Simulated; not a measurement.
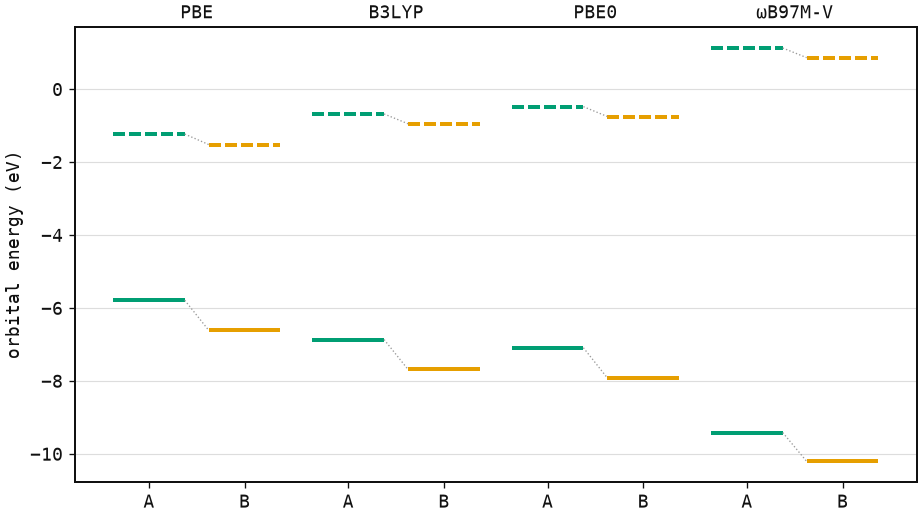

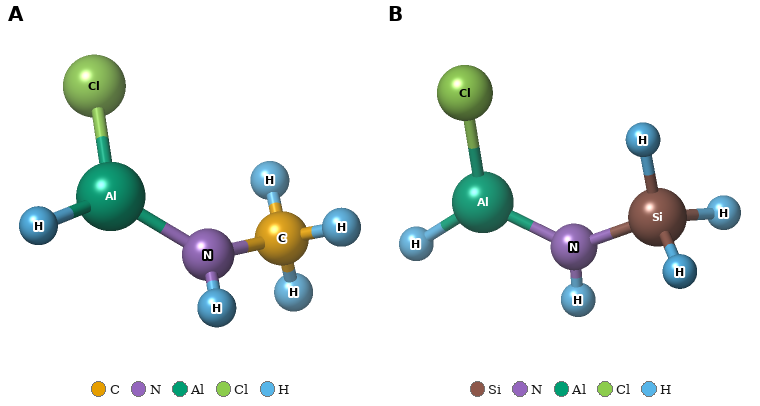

One change: A, CH₅AlClN (SMILES C[NH][AlH][Cl]), becomes B, AlSiNH₅Cl (SMILES [SiH3][NH][AlH][Cl]). CH₃ on N is replaced by SiH₃. HOMO (solid) and LUMO (dashed) computed in def2-TZVPP at PBE0-D4/def2-TZVP geometries, both minima by their frequencies, gas phase. Empty levels above zero depend strongly on the basis.

### What does the change do to HOMO and LUMO?

PBE: the HOMO falls by 0.82 eV, the LUMO falls by 0.29 eV, and the separation goes from 4.56 to 5.09 eV. B3LYP: the HOMO falls by 0.82 eV, the LUMO falls by 0.27 eV, and the separation goes from 6.19 to 6.74 eV. PBE0: the HOMO falls by 0.83 eV, the LUMO falls by 0.27 eV, and the separation goes from 6.61 to 7.17 eV. ωB97M-V: the HOMO falls by 0.79 eV, the LUMO falls by 0.26 eV, and the separation goes from 10.55 to 11.07 eV.

### Do the functionals agree on the effect?

They agree on the direction for both levels; the HOMO shift lies between −0.83 and −0.79 eV and the LUMO shift between −0.29 and −0.26 eV, while the separations themselves differ by up to 6.0 eV between functionals.

Note: one conformer of each flexible molecule.
